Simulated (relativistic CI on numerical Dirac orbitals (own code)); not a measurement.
# Run report: Mn²⁺, relativistic CI calculation

System: Mn²⁺.
Method: Dirac-Coulomb-Breit CI, KLI orbitals optimised for each configuration, model QED (radiative potential, 1s self-energy scaled to tabulated hydrogen-like ionisation energies), valence Slater integrals scaled by 0.8, multiplet model of photoemission in the sudden approximation in a parametric crystal field (relativistic CI on numerical Dirac orbitals, in-house).

The input:
```
atom Mn  Z=25  charge=2  electrons=23
nucleus A=55  rms_radius_fm=3.7057
hamiltonian dirac-coulomb  breit=on  qed=on  c_scale=1
orbitals kli  potential=per-configuration
slater_scale 0.8
correlation none
mixing on
configurations
  [Ar] 3d5
  [Ne] 3s 3p6 3d5
end
photoemission 3s T=300 lorentz=1.5 gauss=0.6
crystal_field D4h 10Dq=14150 Ds=-630 Dt=710
```

Hardware: 1 CPU thread, shared host.

The program writes its results to a structured record and prints no log; tables and figures of this report are taken from that record.

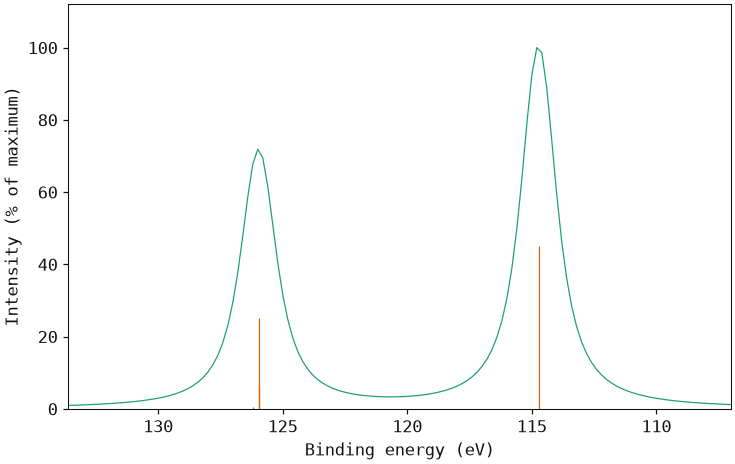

**Figure 1.** 3s photoemission of Mn III (Mn²⁺), [Ar] 3d⁵, in a field of D4h symmetry with 10Dq = 14,150, Ds = −630, Dt = 710 cm⁻¹. Sticks are the strongest transitions, on a scale of their own. Multiplet model: relativistic Dirac–Coulomb–Breit theory, one configuration a step, Slater integrals scaled by 0.8, 300 K, Voigt broadening (Lorentzian 1.5 eV, Gaussian 0.6 eV full widths), computed with a radial Dirac CI code. The main maxima lie at 114.7 eV (100) and 126.0 eV (72), heights in % of the largest; the centroid is at 119.4 eV. The ground state has S = 2.50.

Results in brief:

- outcome: converged

Notes:

To bear in mind: free-ion energies without screening by ligands, so binding energies differ from solids by tens of eV; the exchange splitting of an s hole is too large without intra-shell correlation.
